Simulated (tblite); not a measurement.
# Energy and gradient calculation, with input and output: CH$_{4}$FNSi

System: CH$_{4}$FNSi.
Method: GFN1-xTB, U-SCC (tblite 0.8.0).

The geometry comes from this level: GFN2-xTB.

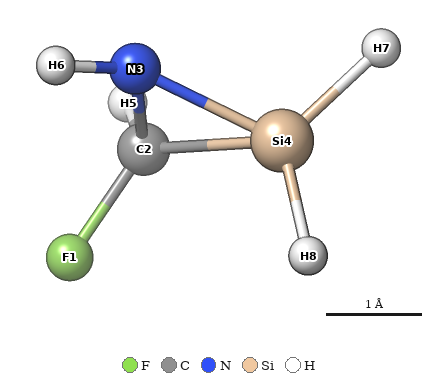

*The structure (ball-and-stick view, seen at a tilt; atoms are numbered from 1 in the order of the input).*

Bond lengths as drawn: C–F 1.38 Å, C–H 1.09 Å, C–N 1.44 Å, C–Si 1.88 Å, H–N 1.01 Å, H–Si 1.45 Å and N–Si 1.72 Å.

## Input (calc.py)
```python
import json
import numpy as np
from ase import Atoms
from ase.units import Bohr
from tblite.ase import TBLite
from ase.units import Debye

mol = Atoms(["F", "C", "N", "Si", "H", "H", "H", "H"], positions=Bohr * np.array([
    [-3.612589, -0.325978, 0.310085],
    [-1.393522, 0.947376, -0.202087],
    [0.588442, 0.655300, 1.648049],
    [1.469394, -0.996358, -1.014556],
    [-1.885625, 2.881417, -0.687426],
    [0.196513, 0.317568, 3.478948],
    [3.605484, 0.206944, -2.222753],
    [1.031866, -3.686251, -1.310261],
]))
start = mol.get_positions()

mol.calc = TBLite(method="GFN1-xTB", accuracy=0.1, spin_polarization=1.0)
print(f"Potential energy: {mol.get_potential_energy():.6f} eV")
print(f"Dipole: {np.linalg.norm(mol.get_dipole_moment()) / Debye:.4f} D")
for a, q in zip(mol, mol.get_charges()):
    print(f"{a.symbol}{a.index + 1} {q:+.4f}")
print("Forces (eV/angstrom):")
for a, F in zip(mol, mol.get_forces()):
    print(f"{a.symbol:<2} {F[0]:11.6f} {F[1]:11.6f} {F[2]:11.6f}")
json.dump(dict(energy=mol.get_potential_energy(), forces=mol.get_forces().tolist(), dipole=mol.get_dipole_moment().tolist(), charges=mol.get_charges().tolist(),
               symbols=mol.get_chemical_symbols(), start=start.tolist(), final=mol.positions.tolist()), open("results.json", "w"))
```

Command:
```bash
python calc.py
```

## What the program printed
```
------------------------------------------------------------
  cycle        total energy    energy error   density error
------------------------------------------------------------
      1     -14.34048679045  -1.4439893E+01   3.9173403E-01
      2     -14.43447537746  -9.3988587E-02   2.0472619E-01
      3     -14.43634949907  -1.8741216E-03   7.5066542E-02
      4     -14.43641670715  -6.7208074E-05   1.2999941E-02
      5     -14.43697420874  -5.5750159E-04   3.7086889E-03
      6     -14.43700094279  -2.6734055E-05   9.2468385E-04
      7     -14.43700269442  -1.7516319E-06   8.7376688E-05
      8     -14.43700270956  -1.5139861E-08   2.1131368E-05
      9     -14.43700271005  -4.8266457E-10   1.0574505E-05
     10     -14.43700271043  -3.8560977E-10   8.9235365E-07
------------------------------------------------------------

 total:                                   0.006 sec
Potential energy: -392.850854 eV
Dipole: 2.3852 D
F1 -0.3033
C2 +0.2441
N3 -0.4338
Si4 +0.3172
H5 +0.0184
H6 +0.2285
H7 -0.0400
H8 -0.0311
Forces (eV/angstrom):
F    -0.049022   -0.067831    0.309026
C    -0.372957   -0.163410   -1.804053
N     1.225443   -1.034544    1.005479
Si   -0.482978    0.503702    0.010043
H    -0.221972    0.317289    0.293004
H    -0.266824    0.488454    0.115099
H    -0.024974   -0.214432    0.018854
H     0.193284    0.170772    0.052549
```

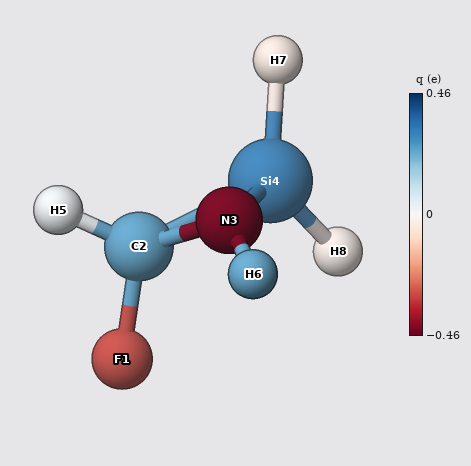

*Mulliken charges, as the colour of each atom (ball-and-stick view, seen at a tilt; atoms are numbered from 1 in the order of the input).*

By element: F −0.30, C +0.24, N −0.43, Si +0.32 and H −0.04 to +0.23 e.

## Results in brief

- outcome: converged
- total energy: −14.437003 hartree
- largest force: 1.893 eV/Å
- dipole moment: 2.39 D
- hardware: 1 thread of Intel Xeon @ 2.70GHz, 189 GiB of memory available, shared host
- peak memory: 0.067 GiB

Cost: the tblite run behind this (8 atoms in its input) took 0.31 s on one thread of Intel Xeon at 2.7 GHz. The machine was shared, so the time is rough.
